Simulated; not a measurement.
# Re/AlN/Al: current against voltage, part 3 of 5

Aim: the current through Re/AlN/Al at finite bias, with the potential solved under that bias. The lower electrode is Re hcp(0001), the upper one Al fcc(111); the barrier is AlN rock salt(111) (Al and Al faces). In the first transport cell, after relaxation, the nearest pair of electrode and barrier is Re–Al at 2.73 Å, at a slant, at the lower face and Al–Al at 2.78 Å, at a slant, at the upper one. All share a net of side 2.77 Å, which strains the lower electrode by +0.0 %, the upper one by -3.0 % and the barrier by -3.8 %, against typed lattice constants near PBE's. The first steps treat the bulk electrodes alone.

PBE DFT, plane waves, PAW files (the session's first sound run).

So far: The structure; The strained electrode, 2 atoms, electrode Re hcp(0001); The strained electrode, 3 atoms, electrode Al fcc(111); Relaxation.

## Step 4: Relaxation (continued)

The steps of the relaxation:

```tsv
step	energy less that of the first step (eV)	largest force component (eV/Å)
1	0.0000	2.9432
2	-0.4047	2.2269
3	-0.6366	0.3646
4	-0.6218	0.5006
5	-0.6570	0.0447
6	-0.6571	0.0422
7	-0.6573	0.0170
```

Relaxation step 4 was tried and not accepted.

Forces are held to the 6 operations that the run works with; a distortion that breaks them can't arise in this run.

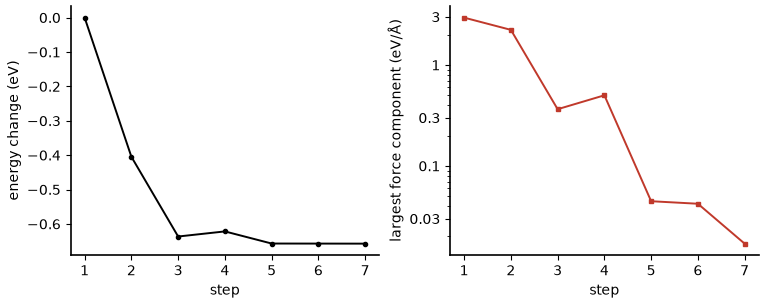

Energy and largest force along the relaxation.

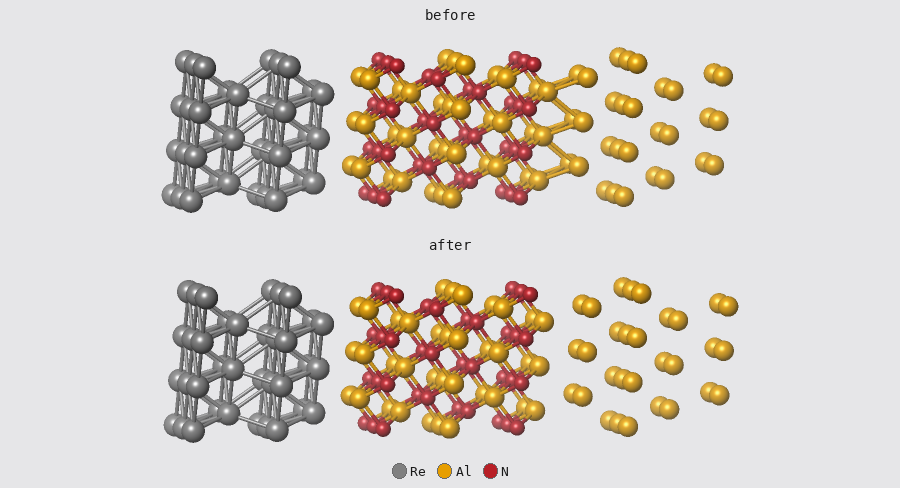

Before and after, at one scale.

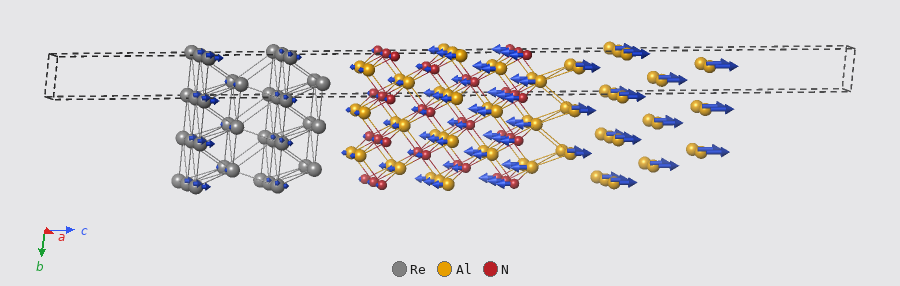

Displacements in the relaxation, exaggerated; the longest in the cell stands for 0.28 Å. 2×3×1 cells are drawn. Some periodic images of atoms are drawn too.

The atoms that moved most (Å):

```tsv
atom	dx	dy	dz	length
Al17	0.000	0.000	0.281	0.281
Al16	0.000	0.000	0.245	0.245
Al15	0.000	0.000	0.215	0.215
Al13	0.000	0.000	-0.202	0.202
Al14	0.000	0.000	0.194	0.194
Al11	0.000	0.000	-0.179	0.179
N12	0.000	0.000	-0.177	0.177
Al9	0.000	0.000	-0.133	0.133
```

This step gave:

```
free energy  : -49852.8999 eV
Fermi energy : 8.694 eV
```

The largest force component on a free atom ends at 0.017 eV/Å. At one or more of this run's solves the program warned of density in the dipole ramp over its bound, where dipole, forces and levels can be off.

## Step 5: Current under bias

This step: PBE DFT, plane waves, PAW files; current against voltage, self-consistent between two reservoirs.

System of this step: Re/AlN/Al. The cell holds 28 atoms: 11 Re, 14 Al and 3 N. Its edges and angles: a = 2.770 Å, b = 2.770 Å, c = 69.542 Å, α = 90.0°, β = 90.0°, γ = 120.0°. Regions: left electrode, 11 atoms (11 Re); barrier, 7 atoms (4 Al and 3 N); right electrode, 10 atoms (10 Al). Vacuum lies along c.

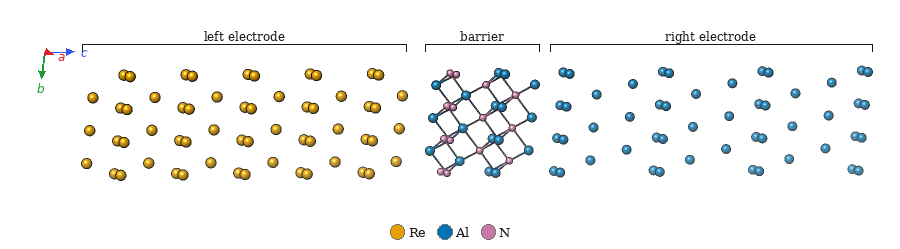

The cell of this step (rhenium orange, aluminium blue, nitrogen pink). 1×3×1 cells are drawn. Some periodic images of atoms are drawn too.

Under bias the potential drop changes the barrier, so density and potential are solved anew at each voltage between two reservoirs. The leads must hold the reservoirs as well as the screening charge.

Input file input.yaml:

```yaml
crystal:
  lattice:
    - [2.77, 0.0, 0.0]
    - [-1.385, 2.3988903685, 0.0]
    - [0.0, 0.0, 69.5419790797]
  atoms:
    - { symbol: Re, position: [0.33333333, 0.66666667, 0.1006586251] }
    - { symbol: Re, position: [0.0, 0.0, 0.1329200485] }
    - { symbol: Re, position: [0.33333333, 0.66666667, 0.1651814718] }
    - { symbol: Re, position: [0.0, 0.0, 0.1974428952] }
    - { symbol: Re, position: [0.33333333, 0.66666667, 0.2297043186] }
    - { symbol: Re, position: [0.0, 0.0, 0.2619657419] }
    - { symbol: Re, position: [0.33333333, 0.66666667, 0.2942271653] }
    - { symbol: Re, position: [0.0, 0.0, 0.3264885887] }
    - { symbol: Re, position: [0.33333333, 0.66666667, 0.3587500121] }
    - { symbol: Re, position: [0.0, 0.0, 0.3910114354] }
    - { symbol: Re, position: [0.33333333, 0.66666667, 0.4221889692] }
    - { symbol: Al, position: [0.66666667, 0.33333333, 0.4539466993] }
    - { symbol: "N", position: [0.0, 0.0, 0.4717537244] }
    - { symbol: Al, position: [0.33333333, 0.66666667, 0.4882519806] }
    - { symbol: "N", position: [0.66666667, 0.33333333, 0.5057317264] }
    - { symbol: Al, position: [0.0, 0.0, 0.522306615] }
    - { symbol: "N", position: [0.33333333, 0.66666667, 0.5396675606] }
    - { symbol: Al, position: [0.66666667, 0.33333333, 0.5566474829] }
    - { symbol: Al, position: [0.0, 0.0, 0.5894108685] }
    - { symbol: Al, position: [0.33333333, 0.66666667, 0.6239679478] }
    - { symbol: Al, position: [0.66666667, 0.33333333, 0.6583896262] }
    - { symbol: Al, position: [0.0, 0.0, 0.6928113046] }
    - { symbol: Al, position: [0.33333333, 0.66666667, 0.727232983] }
    - { symbol: Al, position: [0.66666667, 0.33333333, 0.7616546614] }
    - { symbol: Al, position: [0.0, 0.0, 0.7960763398] }
    - { symbol: Al, position: [0.33333333, 0.66666667, 0.8304980181] }
    - { symbol: Al, position: [0.66666667, 0.33333333, 0.8649196965] }
    - { symbol: Al, position: [0.0, 0.0, 0.8993413749] }
kpoints:
  mp_grid: { grid: [12, 12, 1] }
scf:
  occupations: { method: fermi_dirac, width: 0.1 }
  max_iter: 150
hamiltonian:
  xc: pbe
output:
  current_voltage:
    bias: [0.8, 1.0, -0.8, -1.0]
    kmesh: [24, 24]
    leads: [[4, 6], [23, 24]]
    electrode_ends: [10, 18]
  write_potential: true
  write_density: true
  volumetric_format: npy
  elf: true
```

Started as:

```bash
$ dft run input.yaml --threads 4 --pin off --max-ram 16384MiB --backend cpu --events-out ev --progress --plain --runs-dir out
```

Numbers of over 12 decimals in the logs are rounded to 6 here.

Log:

```text
[...]
Crystal: 28 atoms, lattice volume = 462.101 Å³
Basis set: ecut = 420 eV, 9077 PW (Γ)
Bands: 139, of which v1, the nominal top of the filled ones, is band 111 counted from 1 (110 counted from 0)
Symmetry: 6 space group operations
[...]
k-points: 19 of 144 (time reversal used)
[...]
SCF iter   1: F=—  HF=-128230.984156 eV  |F-HF|=—  |Δ(HF+E_count)|=         —  Δρ=1.28e-2  dr2=1.49e2  ethr=1.77e-3  ⟨swp⟩=8.2  Hψ=12354  notcnv=0  defer=15
[...]
SCF iter   8: F=-128230.585674 eV  HF=-128230.585674 eV  |F-HF|=3.62e-8  |Δ(HF+E_count)|=   7.69e-8  Δρ=3.42e-6  dr2=8.64e-8  ethr=4.50e-11  ⟨swp⟩=16.1  Hψ=9776  notcnv=0
SCF 1 converged in 8 iterations: F = -128230.585674 eV  dr2 = 8.64e-8
[...]
bias +0 V, iteration  1: dr2 7.01e-1 eV, mean Fermi level 12.1902 eV
bias +0 V, iteration  2: dr2 3.71e-3 eV, mean Fermi level 12.1854 eV
bias +0 V, iteration  3: dr2 2.55e-4 eV, mean Fermi level 12.1860 eV
bias +0 V, iteration  4: dr2 4.62e-5 eV, mean Fermi level 12.1860 eV
bias +0 V, iteration  5: dr2 2.73e-6 eV, mean Fermi level 12.1861 eV
bias +0 V, iteration  6: dr2 3.48e-7 eV, mean Fermi level 12.1861 eV
bias +0 V, iteration  7: dr2 2.21e-8 eV, mean Fermi level 12.1861 eV
bias +0.8 V, iteration  1: dr2 6.39e2 eV, mean Fermi level 12.0538 eV
bias +0.8 V, iteration  2: dr2 5.54e1 eV, mean Fermi level 12.1350 eV
bias +0.8 V, iteration  3: dr2 1.17e0 eV, mean Fermi level 12.1756 eV
bias +0.8 V, iteration  4: dr2 1.89e-2 eV, mean Fermi level 12.1820 eV
bias +0.8 V, iteration  5: dr2 1.04e-3 eV, mean Fermi level 12.1834 eV
bias +0.8 V, iteration  6: dr2 3.36e-4 eV, mean Fermi level 12.1835 eV
bias +0.8 V, iteration  7: dr2 2.31e-5 eV, mean Fermi level 12.1834 eV
bias +0.8 V, iteration  8: dr2 2.96e-7 eV, mean Fermi level 12.1834 eV
bias +0.8 V, iteration  9: dr2 9.63e-8 eV, mean Fermi level 12.1834 eV
bias +1 V, iteration  1: dr2 2.11e-3 eV, mean Fermi level 12.1831 eV
bias +1 V, iteration  2: dr2 5.66e-4 eV, mean Fermi level 12.1833 eV
bias +1 V, iteration  3: dr2 1.47e-5 eV, mean Fermi level 12.1835 eV
bias +1 V, iteration  4: dr2 2.04e-6 eV, mean Fermi level 12.1835 eV
bias +1 V, iteration  5: dr2 1.97e-7 eV, mean Fermi level 12.1836 eV
bias +1 V, iteration  6: dr2 2.93e-8 eV, mean Fermi level 12.1836 eV
bias -0.8 V, iteration  1: dr2 3.16e-2 eV, mean Fermi level 12.1889 eV
bias -0.8 V, iteration  2: dr2 2.21e-3 eV, mean Fermi level 12.1901 eV
bias -0.8 V, iteration  3: dr2 2.39e-4 eV, mean Fermi level 12.1910 eV
bias -0.8 V, iteration  4: dr2 2.23e-5 eV, mean Fermi level 12.1915 eV
bias -0.8 V, iteration  5: dr2 1.79e-6 eV, mean Fermi level 12.1915 eV
bias -0.8 V, iteration  6: dr2 2.41e-7 eV, mean Fermi level 12.1916 eV
bias -0.8 V, iteration  7: dr2 2.05e-8 eV, mean Fermi level 12.1916 eV
bias -1 V, iteration  1: dr2 2.93e-4 eV, mean Fermi level 12.1930 eV
bias -1 V, iteration  2: dr2 3.38e-5 eV, mean Fermi level 12.1930 eV
bias -1 V, iteration  3: dr2 2.59e-6 eV, mean Fermi level 12.1930 eV
bias -1 V, iteration  4: dr2 1.92e-7 eV, mean Fermi level 12.1930 eV
bias -1 V, iteration  5: dr2 8.21e-8 eV, mean Fermi level 12.1930 eV
transmission: 299 of 2928 steps passed
transmission: 587 of 2928 steps passed
[...]
transmission: 2928 of 2928 steps passed
WARN: The output density's exchange-correlation potential varies sharply where the density is thin. Do not read a vacuum level from v_tot or v_xc, or from such a field of the output density. On a cell that repeats whose density bears no net charge and no dipole along the vacuum's axis use v_es (v_loc + v_h of the components); under efield.dipole_correction with no amplitude use v_es + v_field, which holds any externa [...]
SCF converged after 8 iterations
Free energy (F): -128230.585674 eV
[...]
Internal energy: -128230.135297 eV  (E = F + TS)
E sigma→0 (E₀):  -128230.360485 eV
Entropy (-TS):   -0.450377 eV (-16.085 meV/atom)
Fermi energy:    12.186505 eV
[...]
--- Band table (eV; the first three rows and the last of 19) ---
  k-point 0: bands = [... 107 lower, 11.1542, 11.3057, 11.3057, 11.4137, 11.4137, 11.6405, 12.2597, 12.3811, ... 24 higher]
  k-point 1: bands = [... 107 lower, 11.2197, 11.3243, 11.3687, 11.5283, 11.5807, 11.6502, 11.7321, 11.9416, ... 24 higher]
  k-point 2: bands = [... 107 lower, 11.4705, 11.6460, 11.6626, 11.6850, 11.6938, 11.9157, 11.9583, 12.1693, ... 24 higher]
  k-point 18: bands = [... 107 lower, 10.8266, 11.0060, 11.1449, 11.5775, 11.9643, 12.0078, 12.0292, 12.0831, ... 24 higher]
--- Current–voltage curve ---
  leads      : [4, 6] from 7.00 to 27.19 and [23, 24] from 40.99 to 62.54 Å, reservoirs outside 19.85 and 48.83
  electrodes : end at 29.36 and 40.99 Å
  density    : 176 bands, filled at a thermal energy of 1.000e-1 eV; current at 300 K
  bias (V)   current (A)   every other point   every other energy   edges, levels   drop (V)   electrons moved   misfit (meV)   iterations
        +0      0.0000e0            0.0000e0             0.0000e0        0.0000e0     +0.000            0.00e0           80.6   7
      +0.8     7.8549e-7           6.8398e-7            7.8419e-7       1.0269e-9     +0.788           4.37e-3           83.3   9
        +1     9.4875e-7           8.4762e-7            9.4897e-7      4.2776e-10     +0.985           5.41e-3           83.9   6
      -0.8    -4.1222e-7          -4.2569e-7           -4.1512e-7      2.7720e-10     -0.793          -4.43e-3           74.5   7
        -1    -4.5721e-7          -4.6086e-7           -4.5974e-7      2.0283e-10     -0.992          -5.55e-3           73.1   5
  At 0 V the conductance is 8.0492e-7 S, 1.2113e13 S/m².
```

Wall time 16 min (4 threads of Arm Neoverse V2, shared host); peak memory 3 GiB.

The column dr2 measures how far the density is from self-consistency, as an energy; F and HF (Harris–Foulkes) agree once it is small.

This step gave:

```yaml
free_energy: -128230.5857 eV
fermi_energy: 12.19 eV
conductance_at_zero_bias: 1.21e13 S/m²
```

Checks by voltage:

```tsv
bias (V)	current density (ampere/m²)	current on every other mesh point (ampere)	drop across the junction (V)	electrons moved	electrons in bound states	misfit, lower lead (eV)	misfit, upper lead (eV)	iterations
-1	-6.88e12	-4.61e-7	-0.9917	-0.00555	1.61e-4	0.07315	0.03063	5
-0.8	-6.20e12	-4.26e-7	-0.7929	-0.004434	1.26e-4	0.07455	0.03051	7
0	0	0	0	0	0	0.08056	0.0302	7
0.8	1.18e13	6.84e-7	0.7884	0.004368	1.25e-4	0.08325	0.02377	9
1	1.43e13	8.48e-7	0.9854	0.005407	1.70e-4	0.08394	0.02207	6
```

Cell area 6.645 Å^2. The current through one cell by bias:

```tsv
bias (V)	current through one cell (μA)
-1.000	-0.457
-0.800	-0.412
0.000	0
0.800	0.785
1.000	0.949
```

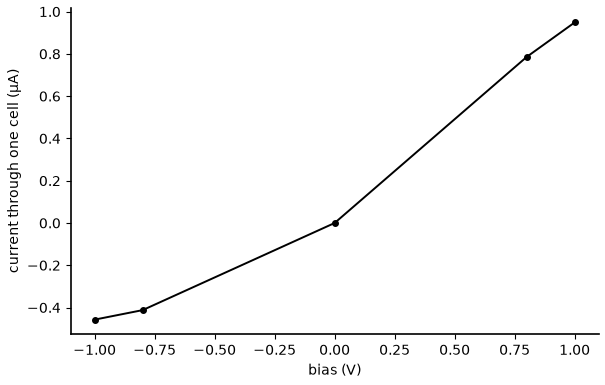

Current through one cell, plotted against bias.

Bias 0 V. Table of transmission and channels, zone mean by energy, zero at the mean Fermi level:

```tsv
energy (eV)	transmission	channels, left	channels, right
-0.259	0.0199	1.41	1.27
-0.233	0.0127	1.40	1.25
-0.207	0.0108	1.44	1.27
-0.181	0.0101	1.40	1.27
-0.155	0.0102	1.38	1.25
-0.129	0.0108	1.27	1.25
-0.103	0.0131	1.31	1.27
-0.078	0.0163	1.26	1.32
-0.052	0.0144	1.20	1.30
-0.026	0.0119	1.24	1.30
0.000	0.00967	1.25	1.30
0.026	0.00838	1.28	1.32
0.052	0.00783	1.31	1.30
0.078	0.00762	1.23	1.32
0.103	0.00857	1.28	1.35
0.129	0.00852	1.30	1.35
0.155	0.00714	1.26	1.35
0.181	0.00777	1.30	1.35
0.207	0.00777	1.35	1.36
0.233	0.00645	1.32	1.34
0.259	0.00767	1.32	1.36
```

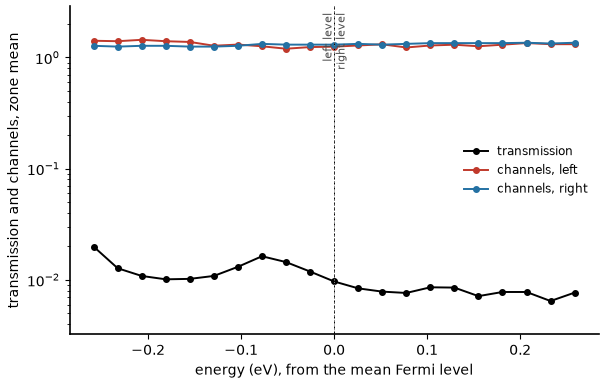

Transmission and channels, zone mean, plotted against energy.

Bias 1 V. Transmission and channels, zone mean against energy, zero at the mean Fermi level:

```tsv
energy (eV)	transmission	channels, left	channels, right
-0.776	0.0124	1.41	1.27
-0.698	0.0216	1.45	1.27
-0.672	0.0197	1.46	1.27
-0.595	0.0167	1.45	1.27
-0.491	0.0105	1.42	1.30
-0.414	0.00875	1.49	1.32
-0.310	0.00938	1.69	1.35
-0.233	0.0109	1.64	1.36
-0.129	0.00944	1.47	1.39
-0.052	0.0124	1.50	1.45
0.000	0.0149	1.55	1.43
0.026	0.0151	1.53	1.44
0.052	0.0126	1.48	1.44
0.103	0.0212	1.42	1.44
0.129	0.0184	1.42	1.46
0.207	0.0174	1.39	1.47
0.233	0.0117	1.35	1.49
0.310	0.0107	1.42	1.49
0.414	0.0167	1.30	1.49
0.491	0.00982	1.29	1.51
0.595	0.00819	1.27	1.52
0.672	0.00839	1.30	1.49
0.776	0.0112	1.35	1.52
```

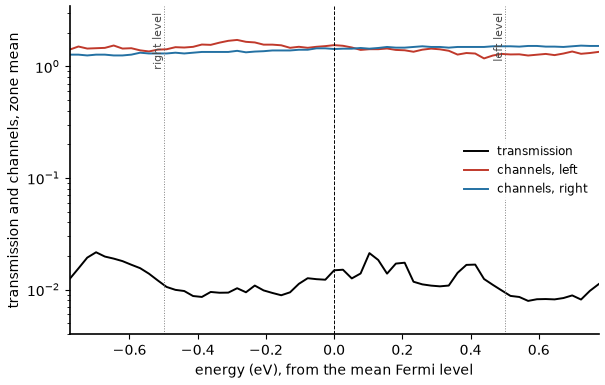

Transmission and channels, zone mean, plotted against energy.

Bias -1 V. Transmission and channels, zone mean against energy, zero at the mean Fermi level:

```tsv
energy (eV)	transmission	channels, left	channels, right
-0.724	0.0224	1.42	1.16
-0.698	0.0140	1.42	1.16
-0.595	0.0122	1.29	1.15
-0.543	0.0126	1.19	1.18
-0.491	0.00978	1.26	1.19
-0.388	0.00729	1.28	1.23
-0.310	0.00760	1.30	1.23
-0.207	0.0109	1.34	1.25
-0.103	0.00628	1.23	1.23
0.000	0.00549	1.32	1.27
0.103	0.00509	1.31	1.24
0.207	0.00461	1.25	1.27
0.310	0.00402	1.26	1.27
0.388	0.00326	1.20	1.27
0.491	0.00270	1.13	1.30
0.595	0.00294	1.22	1.35
0.698	0.00216	1.17	1.38
```

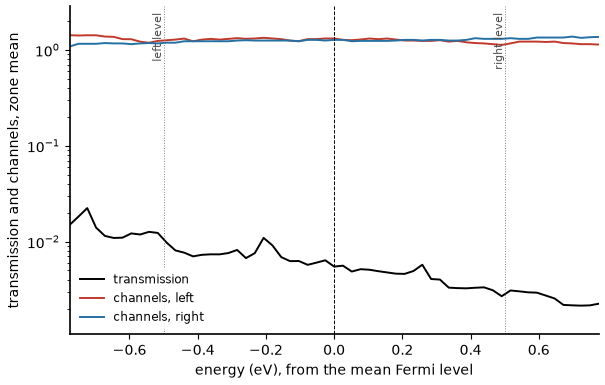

Transmission and channels, zone mean, plotted against energy.

Table of Hartree potential energy less that at 0 V, planar mean by z:

```tsv
z (Å)	0.8 V (eV)	1 V (eV)	-0.8 V (eV)	-1 V (eV)
0	-0.0125	-0.0155	-0.00359	-0.00434
5	0.370	0.464	-0.370	-0.462
10	0.398	0.498	-0.395	-0.494
15	0.396	0.496	-0.392	-0.490
20	0.395	0.494	-0.391	-0.489
25	0.392	0.491	-0.392	-0.490
30	0.384	0.477	-0.390	-0.488
35	-0.0122	-0.0194	0.00536	0.00566
40	-0.392	-0.489	0.396	0.496
45	-0.399	-0.498	0.403	0.505
50	-0.387	-0.483	0.402	0.503
55	-0.405	-0.506	0.404	0.505
60	-0.398	-0.496	0.405	0.506
65	-0.357	-0.448	0.342	0.427
```

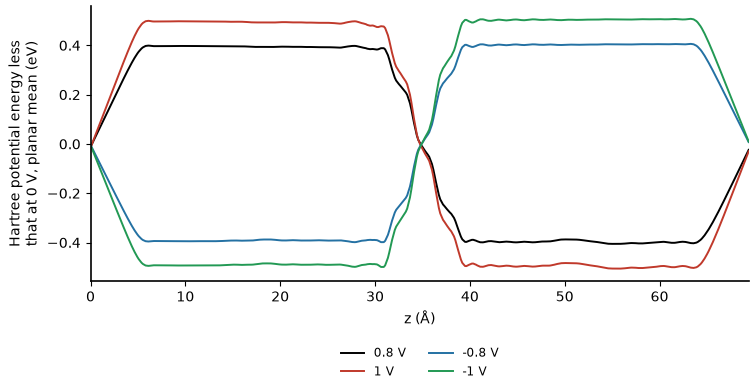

Hartree potential energy less that at 0 V, planar mean, plotted against z.

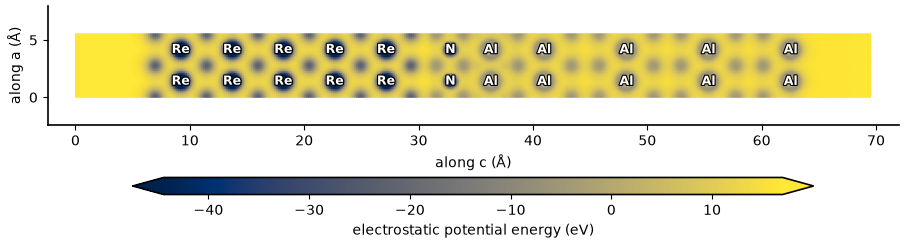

Electrostatic potential energy in the ca plane at fractional y = 0.000, with atoms of Re and N and Al within 0.2 Å of it. With pseudopotentials it is smooth inside the atoms' cores, unlike the true potential. The map starts off the cell's origin, so that atoms lie inside it.

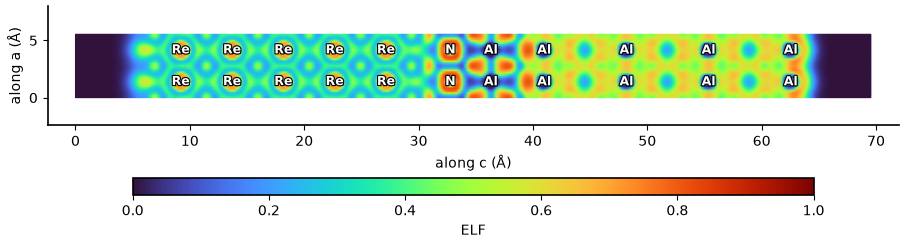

ELF in the ca plane at fractional y = 0.000, with atoms of Re and N and Al within 0.2 Å of it. It is the smooth field of the valence electrons, not physical close to the nuclei. The map starts off the cell's origin, so that atoms lie inside it.

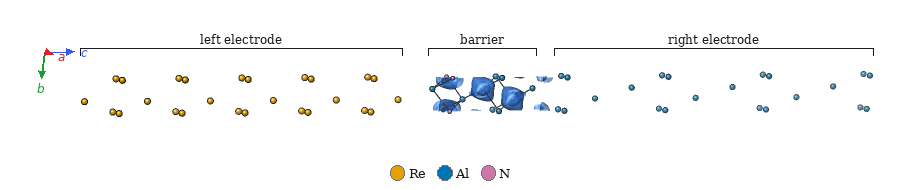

Surface of ELF = 0.77.

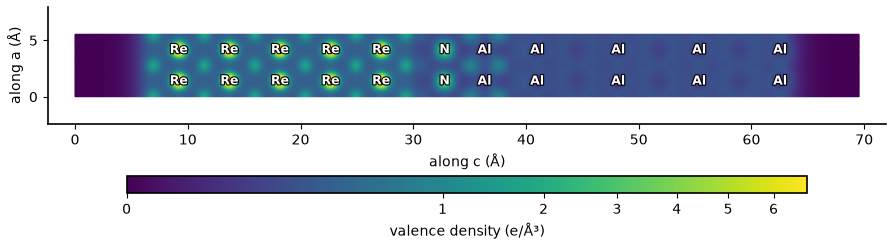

Valence density in the ca plane at fractional y = 0.000, with atoms of Re and N and Al within 0.2 Å of it. It is the smooth field of the valence electrons, not physical close to the nuclei. The map starts off the cell's origin, so that atoms lie inside it. The colour scale is stretched toward low values.

All 5 points reached self-consistency. On every other mesh point the currents change by up to 13 %. The leads' potential repeats within 84 meV, on the large side, so longer leads could move the currents.

[end of part 3 of 5]

[Logs are printed without paths, hosts, clocks, repeated set-up lines and the standing remarks that a program may print on its own settings, such as how far it seeks lower states.]

[Hosts, paths, dates, database ids (printed as entryN), source tags and the programs' standing remarks are cut or masked in the printed files.]
